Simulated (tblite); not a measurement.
## Run report: C3H8Sn, geometry relaxation (part 1 of 2)

- system: C3H8Sn (Sn(eta1-allyl)H3), SMILES [H][Sn]([H])([H])[CH2]C=C
- method: GFN2-xTB, R-SCC (tblite 0.8.0)

The geometry comes from this level: GFN2-xTB.

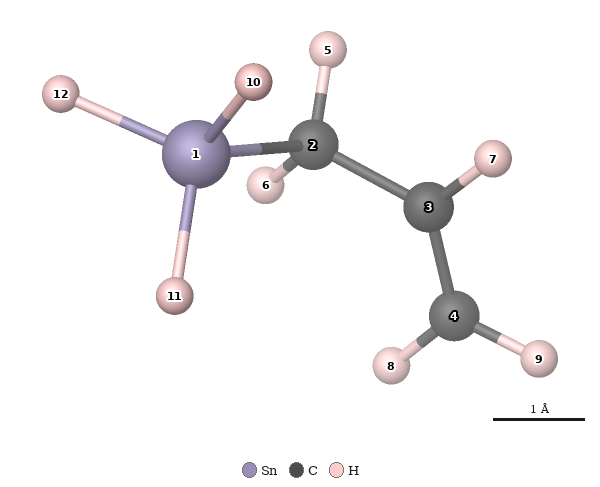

Figure 1. The structure as given in the input (ball-and-stick view, seen at a tilt; atoms are numbered from 1 in the order of the input). Sticks mark near contacts.

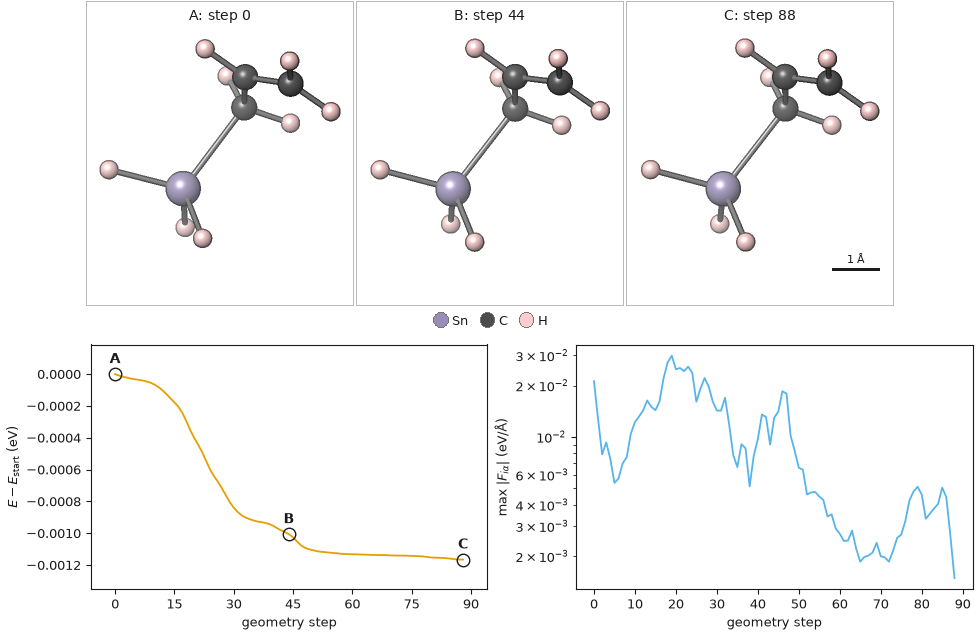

Figure 2. Frames of the relaxation (ball-and-stick view, seen at a tilt) above the curves, on which the letters mark them (steps are counted from 0).

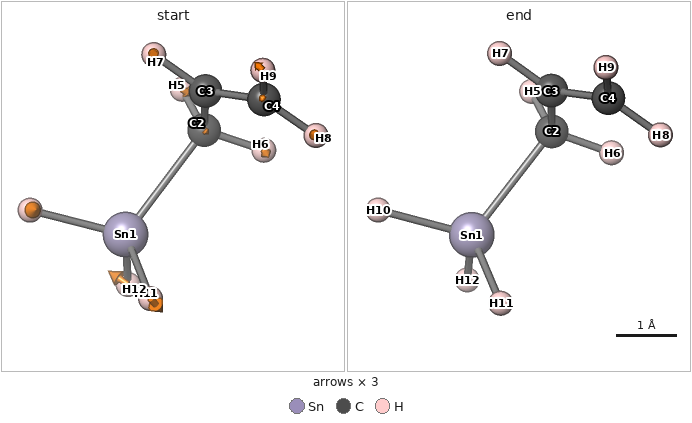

Figure 3. Before (left) and after (right) the relaxation, at one scale (ball-and-stick view, seen at a tilt). The orange arrows give the displacements, magnified 3 times. The energy falls by 0.001 eV in 88 geometry steps. Largest force component: 0.021 eV/Å at the start, 0.0015 eV/Å at the end. The largest moves after the best rigid fit, 0.14 Å, are those of H10, H11 and H12. By element the largest moves are H 0.14 Å, C 0.04 Å, Sn 0.01 Å. (Atoms are counted from 1 in the order of the input.)

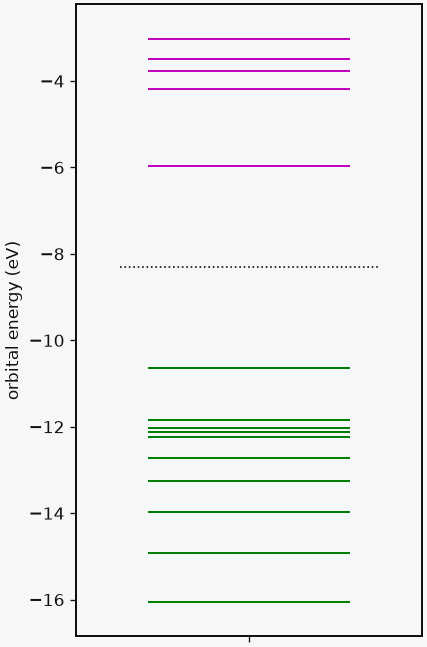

Figure 4. Orbital energies near the frontier; the dotted line parts filled from empty levels, and levels within 0.02 eV of each other stand side by side. Highest filled −10.65 eV, lowest empty −5.97 eV, 4.68 eV apart.

The input that produced these results follows, with the program's output.

**Input file (run.py)**
```python
import json
import numpy as np
from tblite.interface import Calculator
from tblite.interface import symbols_to_numbers
from scipy.optimize import minimize

symbols = list(map(str, np.loadtxt("molecule.xyz", skiprows=2, usecols=0, dtype=str, ndmin=1)))
numbers = np.array(symbols_to_numbers(symbols))
positions = np.loadtxt("molecule.xyz", skiprows=2, usecols=(1, 2, 3), ndmin=2) / 0.529177210903

calculator = Calculator("GFN2-xTB", numbers, positions, charge=0, uhf=0)
calculator.set("verbosity", 0)
calculator.set("accuracy", 0.01)
last, frames, energies, grads = [None], [], [], []

def fun(x):
    calculator.update(x.reshape(-1, 3))
    last[0] = calculator.singlepoint(last[0])
    return float(last[0].get('energy')), last[0].get('gradient').ravel()

def show(x):
    e, g = fun(x)
    frames.append(x.reshape(-1, 3).tolist())
    energies.append(e)
    grads.append(g.reshape(-1, 3).tolist())
    print(f"{len(energies) - 1:4d} {e:16.9f} {np.abs(g).max():12.3e} {np.linalg.norm(g):12.3e}")

print("step      energy/Eh       max grad     grad norm")
show(positions.ravel())
opt = minimize(fun, positions.ravel(), jac=True, method="BFGS", callback=show, options={"gtol": 3e-05, "maxiter": 500})
print("converged:", opt.success, "-", opt.message)
fun(opt.x)
result = last[0]
final = opt.x.reshape(-1, 3)
print("final geometry (angstrom)")
for s, p in zip(symbols, final * 0.529177210903):
    print(f"{s:<2} {p[0]:12.6f} {p[1]:12.6f} {p[2]:12.6f}")
print(f"Total energy: {result.get('energy') * 27.211386:.8f} eV")
eps = np.atleast_2d(result.get("orbital-energies")) * 27.211386
occ = np.atleast_2d(result.get("orbital-occupations"))
filled = occ.sum(axis=0) if eps.shape[0] == 1 else occ[0]
homo = np.nonzero(filled > 0.5)[0].max()
print("  MO   occupation   energy/eV")
for i in range(max(0, homo - 4), min(eps.shape[1], homo + 5)):
    print(f"{i + 1:4d} {filled[i]:10.4f} {eps[0, i]:12.4f}")
mu = result.get("dipole") * 2.541746
print(f"Dipole moment: {np.linalg.norm(mu):.4f} D, components " + " ".join(f"{c:.4f}" for c in mu))
q = result.get("charges")
print("Charges:", " ".join(f"{s}{i + 1}={c:+.4f}" for i, (s, c) in enumerate(zip(symbols, q))))
out = {k: np.asarray(result.get(k)).tolist() for k in ("energy", "gradient", "charges", "dipole", "orbital-energies", "orbital-occupations")}
out.update(symbols=symbols, positions=(positions * 0.529177210903).tolist(), final=final.tolist(), frames=frames, step_energies=energies, grads=grads, success=bool(opt.success))
json.dump(out, open("results.json", "w"))
```

**File molecule.xyz**
```
12

Sn    -0.083070    -0.709440    -1.747860
C     -0.039380    -0.784820     0.432790
C      0.526730     0.458740     0.994520
C     -0.199900     1.432380     1.514910
H      0.558650    -1.648590     0.716460
H     -1.059010    -0.939370     0.778910
H      1.603070     0.551100     0.942260
H     -1.273140     1.360320     1.577440
H      0.245950     2.327490     1.912310
H      1.443730    -0.634110    -2.411640
H     -0.897960     0.634880    -2.292860
H     -0.825680    -2.048570    -2.417240
```

Command:
```bash
python run.py
```

**Output**
```
step      energy/Eh       max grad     grad norm
   0    -12.527138606    4.123e-04    7.115e-04
   1    -12.527138943    2.484e-04    4.074e-04
   2    -12.527139178    1.535e-04    3.594e-04
   3    -12.527139412    1.807e-04    3.783e-04
   4    -12.527139633    1.445e-04    3.364e-04
   5    -12.527139787    1.046e-04    2.838e-04
   6    -12.527139926    1.110e-04    2.783e-04
   7    -12.527140071    1.360e-04    3.190e-04
   8    -12.527140275    1.481e-04    3.873e-04
   9    -12.527140577    2.030e-04    4.676e-04
  10    -12.527141016    2.373e-04    5.485e-04
  11    -12.527141606    2.560e-04    6.249e-04
  12    -12.527142359    2.780e-04    6.928e-04
  13    -12.527143243    3.180e-04    7.311e-04
  14    -12.527144175    2.921e-04    7.277e-04
  15    -12.527145101    2.788e-04    7.331e-04
  16    -12.527146140    3.133e-04    8.148e-04
  17    -12.527147532    4.299e-04    9.738e-04
  18    -12.527149406    5.322e-04    1.107e-03
  19    -12.527151491    5.823e-04    1.080e-03
  20    -12.527153327    4.842e-04    9.508e-04
  21    -12.527154886    4.928e-04    9.288e-04
  22    -12.527156555    4.722e-04    1.026e-03
  23    -12.527158574    5.019e-04    1.095e-03
  24    -12.527160583    4.608e-04    1.005e-03
  25    -12.527162151    3.124e-04    8.717e-04
  26    -12.527163457    3.732e-04    8.665e-04
  27    -12.527164916    4.301e-04    9.528e-04
  28    -12.527166570    3.845e-04    9.868e-04
  29    -12.527168154    3.134e-04    8.927e-04
  30    -12.527169436    2.777e-04    7.665e-04
  31    -12.527170427    2.771e-04    6.818e-04
  32    -12.527171181    3.297e-04    5.903e-04
  33    -12.527171711    2.300e-04    4.846e-04
  34    -12.527172083    1.525e-04    4.186e-04
  35    -12.527172380    1.294e-04    3.836e-04
  36    -12.527172617    1.761e-04    3.378e-04
  37    -12.527172794    1.668e-04    3.046e-04
  38    -12.527172968    9.980e-05    3.340e-04
  39    -12.527173226    1.507e-04    4.338e-04
  40    -12.527173627    1.887e-04    5.456e-04
  41    -12.527174187    2.630e-04    5.813e-04
  42    -12.527174682    2.543e-04    5.051e-04
  43    -12.527175110    1.755e-04    4.748e-04
  44    -12.527175574    2.520e-04    5.677e-04
  45    -12.527176280    2.734e-04    7.227e-04
  46    -12.527177225    3.604e-04    7.818e-04
  47    -12.527178123    3.488e-04    6.359e-04
  48    -12.527178688    1.979e-04    4.537e-04
  49    -12.527179012    1.612e-04    3.931e-04
  50    -12.527179261    1.283e-04    3.594e-04
  51    -12.527179466    1.251e-04    2.911e-04
  52    -12.527179601    8.945e-05    2.335e-04
  53    -12.527179693    9.203e-05    2.199e-04
  54    -12.527179778    9.262e-05    2.193e-04
  55    -12.527179869    8.704e-05    2.137e-04
  56    -12.527179959    8.305e-05    2.095e-04
  57    -12.527180044    6.649e-05    2.070e-04
  58    -12.527180116    6.836e-05    1.834e-04
  59    -12.527180166    5.668e-05    1.361e-04
  60    -12.527180194    5.263e-05    1.096e-04
  61    -12.527180215    4.784e-05    1.170e-04
  62    -12.527180246    4.800e-05    1.411e-04
  63    -12.527180287    5.496e-05    1.502e-04
  64    -12.527180323    4.317e-05    1.172e-04
  65    -12.527180342    3.618e-05    8.381e-05
  66    -12.527180354    3.845e-05    8.434e-05
  67    -12.527180370    3.927e-05    1.047e-04
  68    -12.527180396    4.093e-05    1.274e-04
  69    -12.527180432    4.661e-05    1.311e-04
  70    -12.527180460    3.887e-05    1.036e-04
  71    -12.527180476    3.837e-05    8.673e-05
  72    -12.527180491    3.611e-05    9.444e-05
  73    -12.527180512    4.186e-05    1.164e-04
  74    -12.527180545    4.979e-05    1.363e-04
  75    -12.527180584    5.205e-05    1.382e-04
  76    -12.527180619    6.238e-05    1.375e-04
  77    -12.527180658    8.237e-05    1.567e-04
  78    -12.527180717    9.311e-05    1.970e-04
  79    -12.527180808    9.939e-05    2.304e-04
  80    -12.527180918    8.945e-05    2.114e-04
  81    -12.527180987    6.465e-05    1.521e-04
  82    -12.527181025    6.895e-05    1.344e-04
  83    -12.527181060    7.401e-05    1.556e-04
  84    -12.527181119    7.873e-05    1.935e-04
  85    -12.527181214    9.826e-05    2.250e-04
  86    -12.527181343    8.659e-05    2.085e-04
  87    -12.527181406    5.125e-05    1.270e-04
  88    -12.527181430    2.896e-05    6.611e-05
converged: True - Optimization terminated successfully.
final geometry (angstrom)
Sn    -0.088560    -0.709042    -1.750273
C     -0.074430    -0.780929     0.430867
C      0.529805     0.441819     0.998318
C     -0.164172     1.439647     1.517173
H      0.488223    -1.665111     0.723544
H     -1.103267    -0.897855     0.764240
H      1.609317     0.496208     0.953350
H     -1.240314     1.408496     1.570464
H      0.312031     2.316905     1.919061
H      1.437332    -0.495735    -2.383984
H     -1.010482     0.556204    -2.313932
H     -0.695493    -2.110598    -2.428828
Total energy: -340.88196937 eV
  MO   occupation   energy/eV
   8     2.0000     -12.2275
   9     2.0000     -12.1248
  10     2.0000     -12.0308
  11     2.0000     -11.8508
  12     2.0000     -10.6495
  13     0.0000      -5.9710
  14     0.0000      -4.1806
  15     0.0000      -3.7603
  16     0.0000      -3.4898
Dipole moment: 1.1990 D, components 0.0084 -0.2687 1.1685
Charges: Sn1=+0.0308 C2=-0.0689 C3=-0.0282 C4=-0.0951 H5=+0.0317 H6=+0.0324 H7=+0.0240 H8=+0.0312 H9=+0.0324 H10=+0.0029 H11=+0.0065 H12=+0.0003
```

**Trajectory as extended XYZ (Å, eV, eV/Å), 18 of the 89 frames kept, from step=0 to step=88**
```
12
Properties=species:S:1:pos:R:3:forces:R:3 step=0 energy=-340.88081
Sn   -0.0831   -0.7094   -1.7479   -0.0039   0.0020  -0.0095
C    -0.0394   -0.7848    0.4328    0.0057  -0.0035   0.0054
C     0.5267    0.4587    0.9945   -0.0120   0.0004  -0.0007
C    -0.1999    1.4324    1.5149    0.0212  -0.0057   0.0106
H     0.5586   -1.6486    0.7165   -0.0042   0.0024   0.0003
H    -1.0590   -0.9394    0.7789    0.0001   0.0033  -0.0029
H     1.6031    0.5511    0.9423    0.0048   0.0017  -0.0012
H    -1.2731    1.3603    1.5774   -0.0156   0.0035  -0.0044
H     0.2460    2.3275    1.9123    0.0021  -0.0014  -0.0026
H     1.4437   -0.6341   -2.4116    0.0005   0.0030   0.0024
H    -0.8980    0.6349   -2.2929   -0.0025  -0.0019   0.0005
H    -0.8257   -2.0486   -2.4172    0.0039  -0.0037   0.0021
12
Properties=species:S:1:pos:R:3:forces:R:3 step=5 energy=-340.88084
Sn   -0.0834   -0.7093   -1.7487    0.0019  -0.0015   0.0054
C    -0.0393   -0.7849    0.4328   -0.0007   0.0018  -0.0053
C     0.5266    0.4586    0.9945   -0.0009   0.0007   0.0034
C    -0.1996    1.4317    1.5164    0.0008   0.0021  -0.0034
H     0.5584   -1.6487    0.7167   -0.0015  -0.0009  -0.0001
H    -1.0591   -0.9389    0.7785   -0.0016   0.0013  -0.0014
H     1.6031    0.5512    0.9421   -0.0010  -0.0002   0.0001
H    -1.2736    1.3610    1.5768    0.0044   0.0018   0.0011
H     0.2465    2.3275    1.9122    0.0005  -0.0047   0.0015
H     1.4438   -0.6336   -2.4113    0.0001   0.0033   0.0005
H    -0.8985    0.6347   -2.2929   -0.0046   0.0005  -0.0019
H    -0.8251   -2.0493   -2.4170    0.0027  -0.0040   0.0000
12
Properties=species:S:1:pos:R:3:forces:R:3 step=10 energy=-340.88087
Sn   -0.0835   -0.7095   -1.7485   -0.0044   0.0038  -0.0122
C    -0.0396   -0.7846    0.4318   -0.0042  -0.0014   0.0099
C     0.5265    0.4581    0.9950    0.0040   0.0017  -0.0084
C    -0.1989    1.4315    1.5169   -0.0031   0.0019  -0.0038
H     0.5569   -1.6489    0.7167   -0.0012  -0.0010  -0.0024
H    -1.0597   -0.9376    0.7770   -0.0040  -0.0005   0.0003
H     1.6029    0.5512    0.9420    0.0036  -0.0046   0.0032
H    -1.2729    1.3628    1.5766   -0.0027  -0.0022   0.0029
H     0.2482    2.3261    1.9132    0.0051   0.0067   0.0060
H     1.4440   -0.6311   -2.4106   -0.0003   0.0033  -0.0003
H    -0.9014    0.6341   -2.2936    0.0015  -0.0108   0.0020
H    -0.8226   -2.0520   -2.4164    0.0056   0.0030   0.0028
12
Properties=species:S:1:pos:R:3:forces:R:3 step=16 energy=-340.88101
Sn   -0.0846   -0.7092   -1.7511    0.0106  -0.0059   0.0161
C    -0.0431   -0.7832    0.4297   -0.0015   0.0032  -0.0028
C     0.5267    0.4578    0.9940   -0.0060  -0.0090   0.0013
C    -0.1958    1.4330    1.5173    0.0144  -0.0040   0.0090
H     0.5497   -1.6503    0.7155   -0.0098   0.0147  -0.0029
H    -1.0651   -0.9324    0.7717    0.0082   0.0014   0.0065
H     1.6037    0.5475    0.9436   -0.0057  -0.0096  -0.0002
H    -1.2701    1.3688    1.5771    0.0017  -0.0018  -0.0003
H     0.2567    2.3224    1.9197   -0.0069   0.0071  -0.0067
H     1.4441   -0.6183   -2.4079   -0.0017   0.0041  -0.0058
H    -0.9136    0.6257   -2.2966   -0.0048  -0.0030  -0.0072
H    -0.8089   -2.0619   -2.4129    0.0015   0.0028  -0.0069
```

Cost: the tblite run behind this (12 atoms in its input) needed 1.4 s of wall time on one thread of Arm Neoverse N1. The host was shared, so the time is rough.
